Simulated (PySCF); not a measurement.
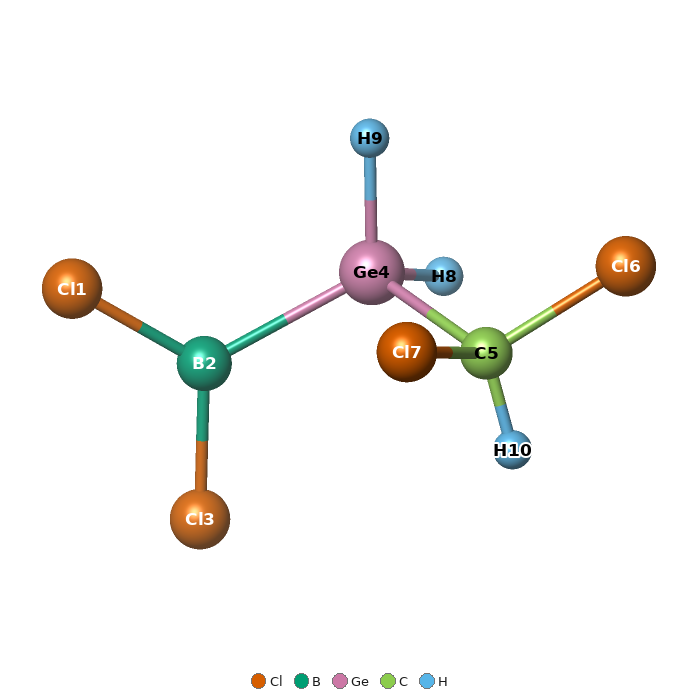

Computed geometry: GFN2-xTB optimisation. No frequency run is at hand to confirm it as a minimum. Properties computed with B3LYP/pcJ-1 (pcSseg-1 on Ge) indirect spin-spin coupling, non-relativistic, gas phase (PySCF 2.14.0). Isotopes: 11B, 13C, 1H.

Give the spin–spin coupling constants of these pairs, with the number of bonds between them: B2/C5, B2/H9, B2/H8.

| pair | bonds apart | J (Hz) |
| --- | --- | --- |
| B2, C5 | 2 | 6.9 |
| B2, H9 | 2 | 14.5 |
| B2, H8 | 2 | 15.5 |

The geometry is semi-empirical. Around B, Ge such bond lengths and angles can be off by a tenth of an ångström or more and by several degrees, and values that hang on the shape move with them.

The PySCF run behind this (10 atoms in its input) took 66 s (wall time) on one thread of Arm Neoverse V1, with a peak memory of 1.1 GiB. The host was shared with other jobs, which can slow a run.
